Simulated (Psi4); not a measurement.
# SiH2SCl: single-point calculation

- system: SiH2SCl, multiplicity 2, SMILES S[SiH]Cl
- method: MP2/def2-TZVP, UHF (Psi4 1.11)

The geometry comes from this level: PBE0-D4/def2-TZVP.

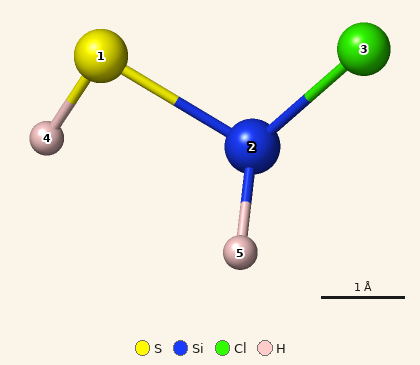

Fig. 1: The input geometry (ball-and-stick view, seen at a tilt; atoms are numbered from 1 in the order of the input). Bond lengths as drawn: Cl–Si 2.05 Å, H–S 1.35 Å, H–Si 1.49 Å and S–Si 2.13 Å.

**The input (input.inp)**
```
memory 1600 MB

molecule {
  0 2
  S     -1.489500     0.144700    -0.110400
  Si     0.633500     0.085900    -0.296400
  Cl     1.324100     1.826800     0.545500
  H     -1.633000    -1.077000    -0.655900
  H      1.214800    -1.053900     0.475800
  units angstrom
  symmetry c1
}

set globals {
  basis           def2-TZVP
  reference       uhf
  scf_type        df
  num_frozen_docc 15
  level_shift     0.5
}

energy("mp2")
print_variables()
```

Machine: 1 thread of Intel Xeon (Granite Rapids), 176 GiB of memory available, shared host.

Run as:
```bash
psi4 -n 1 input.inp input.out
```

**Output**
```
Psi4 1.11 release

   => Loading Basis Set <=

    Name: DEF2-TZVP
    Role: ORBITAL
    Keyword: BASIS

         ---------------------------------------------------------
                                   SCF
                              UHF Reference
                        1 Threads,   1525 MiB Core
         ---------------------------------------------------------

  ==> Geometry <==

    Molecular point group: c1
    Full point group: C1

    Geometry (in Angstrom), charge = 0, multiplicity = 2:

       Center              X                  Y                   Z               Mass
    ------------   -----------------  -----------------  -----------------  -----------------
         S           -1.654373529565    -0.564684290090    -0.183356430274    31.972071174400
         SI           0.468626470435    -0.623484290090    -0.369356430274    27.976926534650
         CL           1.159226470435     1.117415709910     0.472543569726    34.968852682000
         H           -1.797873529565    -1.786384290090    -0.728856430274     1.007825032230
         H            1.049926470435    -1.763284290090     0.402843569726     1.007825032230

  Running in c1 symmetry.

  Rotational constants: A =      0.46648  B =      0.08656  C =      0.07391 [cm^-1]
  Rotational constants: A =  13984.64416  B =   2594.94101  C =   2215.69960 [MHz]
  Nuclear repulsion =  182.303621320240268

  Charge       = 0
  Multiplicity = 2
  Electrons    = 49
  Nalpha       = 25
  Nbeta        = 24

  ==> Algorithm <==

  SCF Algorithm Type is DF.
  DIIS enabled.
  MOM disabled.
  Fractional occupation disabled.
  Guess Type is SAD.
  Energy threshold   = 1.00e-08
  Density threshold  = 1.00e-08
  Integral threshold = 1.00e-12

  ==> Primary Basis <==

  Basis Set: DEF2-TZVP
    Blend: DEF2-TZVP
    Number of shells: 47
    Number of basis functions: 123
    Number of Cartesian functions: 138
    Spherical Harmonics?: true
    Max angular momentum: 3

   => Loading Basis Set <=

    Name: (DEF2-TZVP AUX)
    Role: JKFIT
    Keyword: DF_BASIS_SCF

  ==> Integral Setup <==

  DFHelper Memory: AOs need 0.050 GiB; user supplied 1.118 GiB.
  SCF_SUBTYPE=INCORE selected. In-core MEM_DF algorithm will be used.
  Using in-core AOs.

  ==> MemDFJK: Density-Fitted J/K Matrices <==

    J tasked:                   Yes
    K tasked:                   Yes
    wK tasked:                   No
    Memory [MiB]:              1144
    Algorithm:                 Core
    Schwarz Cutoff:           1E-12
    Mask sparsity (%):       3.2256
    Fitting Condition:        1E-10

   => Auxiliary Basis Set <=

  Basis Set: (DEF2-TZVP AUX)
    Blend: DEF2-UNIVERSAL-JKFIT
    Number of shells: 126
    Number of basis functions: 420
    Number of Cartesian functions: 505
    Spherical Harmonics?: true
    Max angular momentum: 4

  Minimum eigenvalue in the overlap matrix is 3.6031472629E-03.
  Reciprocal condition number of the overlap matrix is 7.6099438192E-04.
    Using symmetric orthogonalization.

  ==> Pre-Iterations <==

  SCF Guess: Superposition of Atomic Densities via on-the-fly atomic UHF (no occupation information).

   -------------------------
    Irrep   Nso     Nmo
   -------------------------
     A        123     123
   -------------------------
    Total     123     123
   -------------------------

  ==> Iterations <==

                           Total Energy        Delta E     RMS |[F,P]|

   @DF-UHF iter SAD: -1146.80164304965388   -1.14680e+03   0.00000e+00
   @DF-UHF iter   1: -1147.15300047957498   -3.51357e-01   2.57851e-03 ADIIS/DIIS
   @DF-UHF iter   2: -1147.19694358306037   -4.39431e-02   9.24368e-04 ADIIS/DIIS
   @DF-UHF iter   3: -1147.20412427758447   -7.18069e-03   2.67374e-04 ADIIS/DIIS
   @DF-UHF iter   4: -1147.20590699638478   -1.78272e-03   9.37163e-05 DIIS
   @DF-UHF iter   5: -1147.20615334859895   -2.46352e-04   3.01972e-05 DIIS
   @DF-UHF iter   6: -1147.20618294373821   -2.95951e-05   1.24329e-05 DIIS
   @DF-UHF iter   7: -1147.20618860705395   -5.66332e-06   6.19244e-06 DIIS
   @DF-UHF iter   8: -1147.20619029217846   -1.68512e-06   2.31741e-06 DIIS
   @DF-UHF iter   9: -1147.20619053809401   -2.45916e-07   7.31479e-07 DIIS
   @DF-UHF iter  10: -1147.20619055839143   -2.02974e-08   3.21725e-07 DIIS
   @DF-UHF iter  11: -1147.20619056233954   -3.94812e-09   1.29327e-07 DIIS
   @DF-UHF iter  12: -1147.20619056305554   -7.16000e-10   4.69952e-08 DIIS
   @DF-UHF iter  13: -1147.20619056314581   -9.02673e-11   1.84010e-08 DIIS
   @DF-UHF iter  14: -1147.20619056315786   -1.20508e-11   8.51999e-09 DIIS
  Energy and wave function converged.

  ==> Post-Iterations <==

   @Spin Contamination Metric:   7.677830789E-03
   @S^2 Expected:                7.500000000E-01
   @S^2 Observed:                7.576778308E-01
   @S   Expected:                5.000000000E-01
   @S   Observed:                5.000000000E-01

    Orbital Energies [Eh]
    ---------------------

    Alpha Occupied:

       1A   -104.835238     2A    -91.966339     3A    -68.849030
       4A    -10.564901     5A     -8.972703     6A     -8.032471
       7A     -8.030613     8A     -8.030235     9A     -6.655203
      10A     -6.653371    11A     -6.652195    12A     -6.193918
      13A     -4.304895    14A     -4.297146    15A     -4.295837
      16A     -1.110018    17A     -0.989189    18A     -0.705805
      19A     -0.577849    20A     -0.538060    21A     -0.508966
      22A     -0.492356    23A     -0.458543    24A     -0.416298
      25A     -0.337259

    Alpha Virtual:

      26A      0.106983    27A      0.125274    28A      0.129942
      29A      0.172047    30A      0.253425    31A      0.262707
      32A      0.268946    33A      0.293360    34A      0.297616
      35A      0.322094    36A      0.339361    37A      0.351003
      38A      0.375743    39A      0.404444    40A      0.453192
      41A      0.469365    42A      0.504953    43A      0.518111
      44A      0.544092    45A      0.561927    46A      0.588826
      47A      0.624214    48A      0.647332    49A      0.680878
      50A      0.712014    51A      0.725297    52A      0.773835
      53A      0.797275    54A      0.808534    55A      0.833300
      56A      0.902492    57A      1.004423    58A      1.144102
      59A      1.158153    60A      1.167775    61A      1.194432
      62A      1.213084    63A      1.256189    64A      1.273015
      65A      1.307271    66A      1.370471    67A      1.424675
      68A      1.436194    69A      1.462686    70A      1.486038
      71A      1.492842    72A      1.635152    73A      1.670860
      74A      1.713317    75A      1.778761    76A      1.786567
      77A      1.798878    78A      1.827674    79A      1.873887
      80A      1.910228    81A      1.980163    82A      2.032632
      83A      2.063237    84A      2.099822    85A      2.111222
      86A      2.135317    87A      2.149139    88A      2.178741
      89A      2.197056    90A      2.201483    91A      2.250724
      92A      2.293248    93A      2.359566    94A      2.368724
      95A      2.403569    96A      2.431451    97A      2.465447
      98A      2.498225    99A      2.507194   100A      2.529457
     101A      2.557790   102A      2.570123   103A      2.613093
     104A      2.689088   105A      2.707796   106A      2.821898
     107A      2.872014   108A      2.948783   109A      3.054800
     110A      3.202774   111A      3.239798   112A      6.597265
     113A      6.750842   114A      6.829684   115A      9.549579
     116A      9.641439   117A      9.749706   118A     10.990176
     119A     11.493565   120A     11.509678   121A     11.949945
     122A     19.374067   123A     25.609273

    Beta Occupied:

       1A   -104.834294     2A    -91.964962     3A    -68.842692
       4A    -10.563972     5A     -8.971321     6A     -8.030619
       7A     -8.029780     8A     -8.028382     9A     -6.652760
      10A     -6.651903    11A     -6.649131    12A     -6.184534
      13A     -4.293131    14A     -4.292307    15A     -4.283608
      16A     -1.102792    17A     -0.979580    18A     -0.669332
      19A     -0.570420    20A     -0.523587    21A     -0.492503
      22A     -0.479772    23A     -0.445487    24A     -0.396334

    Beta Virtual:

      25A      0.032728    26A      0.124715    27A      0.133719
      28A      0.144342    29A      0.190126    30A      0.256672
      31A      0.274193    32A      0.290178    33A      0.305504
      34A      0.311584    35A      0.347638    36A      0.357439
      37A      0.367578    38A      0.393150    39A      0.424232
      40A      0.462130    41A      0.476726    42A      0.510289
      43A      0.525209    44A      0.556939    45A      0.574260
      46A      0.596971    47A      0.638050    48A      0.657487
      49A      0.687232    50A      0.721852    51A      0.739531
      52A      0.788264    53A      0.806027    54A      0.817727
      55A      0.844634    56A      0.906551    57A      1.010181
      58A      1.150407    59A      1.176484    60A      1.181336
      61A      1.221512    62A      1.226114    63A      1.268197
      64A      1.286399    65A      1.340035    66A      1.375939
      67A      1.433798    68A      1.449520    69A      1.481416
      70A      1.495286    71A      1.524844    72A      1.637387
      73A      1.680755    74A      1.718285    75A      1.783217
      76A      1.789677    77A      1.805560    78A      1.832060
      79A      1.877416    80A      1.916451    81A      1.984238
      82A      2.035017    83A      2.068730    84A      2.104417
      85A      2.114894    86A      2.138853    87A      2.150794
      88A      2.182392    89A      2.201343    90A      2.205138
      91A      2.257086    92A      2.296622    93A      2.363089
      94A      2.373219    95A      2.406097    96A      2.436144
      97A      2.468083    98A      2.499860    99A      2.510543
     100A      2.535242   101A      2.562460   102A      2.570851
     103A      2.617216   104A      2.691893   105A      2.712786
     106A      2.827263   107A      2.874287   108A      2.949520
     109A      3.062050   110A      3.203321   111A      3.242796
     112A      6.616516   113A      6.754507   114A      6.833312
     115A      9.552535   116A      9.642035   117A      9.753164
     118A     10.999084   119A     11.495913   120A     11.510140
     121A     11.952563   122A     19.375966   123A     25.610550

    Final Occupation by Irrep:
              A
    DOCC [    24 ]
    SOCC [     1 ]
    NA   [    25 ]
    NB   [    24 ]

  @DF-UHF Final Energy: -1147.20619056315786

   => Energetics <=

    Nuclear Repulsion Energy =            182.3036213202402678
    One-Electron Energy =               -1950.6179869444122232
    Two-Electron Energy =                 621.1081750610139807
    Total Energy =                      -1147.2061905631578611

  UHF NO Occupations:
  HONO-2 :   23  A 1.9993292
  HONO-1 :   24  A 1.9973951
  HONO-0 :   25  A 1.0000000
  LUNO+0 :   26  A 0.0026049
  LUNO+1 :   27  A 0.0006708
  LUNO+2 :   28  A 0.0002754
  LUNO+3 :   29  A 0.0001271

Computation Completed

Properties will be evaluated at   0.000000,   0.000000,   0.000000 [a0]

Properties computed using the SCF density matrix

 Multipole Moments:

 ------------------------------------------------------------------------------------
     Multipole            Electronic (a.u.)      Nuclear  (a.u.)        Total (a.u.)
 ------------------------------------------------------------------------------------

 L = 1.  Multiply by 2.5417464519 to convert [e a0] to [Debye]
 Dipole X            :          1.7965344           -1.7958123            0.0007221
 Dipole Y            :          3.6540566           -4.3791194           -0.7250629
 Dipole Z            :          0.4086943           -0.7511002           -0.3424058
 Magnitude           :                                                    0.8018469

 ------------------------------------------------------------------------------------

	total time  =          2 seconds =       0.03 minutes

  //>>>>>>>>>>>>>>>>>>>>>>>>>>>>>>>>>>>//
  //               DFMP2               //
  //<<<<<<<<<<<<<<<<<<<<<<<<<<<<<<<<<<<//

   => Loading Basis Set <=

    Name: (DEF2-TZVP AUX)
    Role: RIFIT
    Keyword: DF_BASIS_MP2

	 --------------------------------------------------------
	                          DF-MP2
	      2nd-Order Density-Fitted Moller-Plesset Theory
	              UMP2 Wavefunction,   1 Threads

	 --------------------------------------------------------

	 --------------------------------------------------------
	                 NBF =   123, NAUX =   369
	 --------------------------------------------------------
	   CLASS    FOCC     OCC    AOCC    AVIR     VIR    FVIR
	   ALPHA      15      25      10      98      98       0
	    BETA      15      24       9      99      99       0
	 --------------------------------------------------------

	-----------------------------------------------------------
	 ==================> DF-MP2 Energies <====================
	-----------------------------------------------------------
	 Reference Energy          =   -1147.2061905631578611 [Eh]
	 Singles Energy            =      -0.0000000000000000 [Eh]
	 Same-Spin Energy          =      -0.1083162082488570 [Eh]
	 Opposite-Spin Energy      =      -0.3426358057339423 [Eh]
	 Correlation Energy        =      -0.4509520139827994 [Eh]
	 Total Energy              =   -1147.6571425771405757 [Eh]
	-----------------------------------------------------------
	 ================> DF-SCS-MP2 Energies <==================
	-----------------------------------------------------------
	 SCS Same-Spin Scale       =       0.3333333333333333 [-]
	 SCS Opposite-Spin Scale   =       1.2000000000000000 [-]
	 SCS Same-Spin Energy      =      -0.0361054027496190 [Eh]
	 SCS Opposite-Spin Energy  =      -0.4111629668807308 [Eh]
	 SCS Correlation Energy    =      -0.4472683696303498 [Eh]
	 SCS Total Energy          =   -1147.6534589327882259 [Eh]
	-----------------------------------------------------------

	total time  =          0 seconds =       0.00 minutes

  Variable Map:
  ----------------------------------------------------------------------------
  "CURRENT CORRELATION ENERGY"           =>      -0.450952013983
  "CURRENT ENERGY"                       =>   -1147.657142577141
  "CURRENT REFERENCE ENERGY"             =>   -1147.206190563158
  "CUSTOM SCS-MP2 CORRELATION ENERGY"    =>      -0.447268369630
  "CUSTOM SCS-MP2 TOTAL ENERGY"          =>   -1147.653458932788
  "DD SOLVATION ENERGY"                  =>       0.000000000000
  "HF KINETIC ENERGY"                    =>    1147.239165825976
  "HF POTENTIAL ENERGY"                  =>   -2294.445356389134
  "HF TOTAL ENERGY"                      =>   -1147.206190563158
  "HF VIRIAL RATIO"                      =>       1.999971256854
  "MP2 CORRELATION ENERGY"               =>      -0.450952013983
  "MP2 DOUBLES ENERGY"                   =>      -0.450952013983
  "MP2 OPPOSITE-SPIN CORRELATION ENERGY" =>      -0.342635805734
  "MP2 SAME-SPIN CORRELATION ENERGY"     =>      -0.108316208249
  "MP2 SINGLES ENERGY"                   =>      -0.000000000000
  "MP2 TOTAL ENERGY"                     =>   -1147.657142577141
  "NUCLEAR REPULSION ENERGY"             =>     182.303621320240
  "ONE-ELECTRON ENERGY"                  =>   -1950.617986944412
  "PCM POLARIZATION ENERGY"              =>       0.000000000000
  "PE ENERGY"                            =>       0.000000000000
  "SCF ITERATION ENERGY"                 =>   -1147.206190563158
  "SCF ITERATIONS"                       =>      14.000000000000
  "SCF TOTAL ENERGY"                     =>   -1147.206190563158
  "SCS-MP2 CORRELATION ENERGY"           =>      -0.447268369630
  "SCS-MP2 TOTAL ENERGY"                 =>   -1147.653458932788
  "TWO-ELECTRON ENERGY"                  =>     621.108175061014

  Array Variable Map:
  ----------------------------------------------------------------------------
  "CURRENT DIPOLE"                       =>       0.000722102670 ... -0.342405839615 1 by 3
  "SCF DIPOLE"                           =>       0.000722102670 ... -0.342405839615 1 by 3
  "SCF TOTAL ENERGIES"                   =>   -1146.801643049654 ... -1147.206190563158 1 by 15

    Psi4 run time: 0:00:01.52
```

**Summary**

- outcome: converged
- total energy: −1147.657143 hartree
- SCF energy: −1147.206191 hartree
- MP2 energy: −1147.657143 hartree
- correlation energy: −0.450952 hartree
- basis functions: 123
- ⟨S²⟩: 0.758
- wall time: 2.4 s
- peak memory: 0.25 GiB
